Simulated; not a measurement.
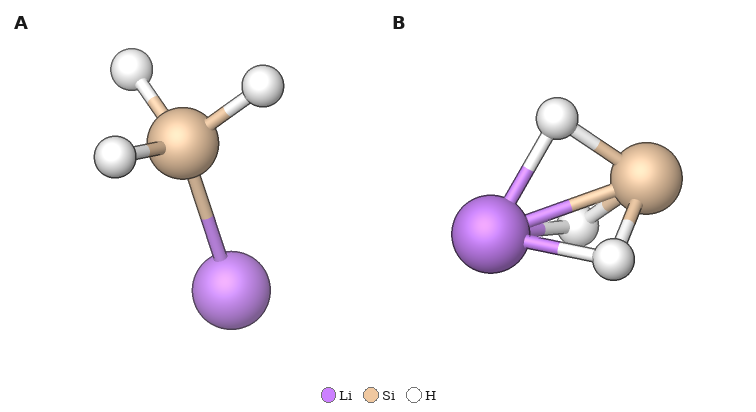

2 stationary structures of one formula. Geometries: PBE0-D4/def2-TZVP. Electronic energies: PBE0-D4/def2-TZVP, without zero-point energy. No frequency run is at hand to confirm each as a minimum.

Question: Rank them by energy, lowest first.

Answer: B is lowest (C3v); A lies 5.9 kJ/mol above it (C3v).

Run times: of two timed runs behind this (inputs of 5 atoms), the shorter took 2.8 s of wall time and the longer 3.2 s, on 2 threads of Intel Xeon 6975P-C. The hosts were shared, and the program was a development build.
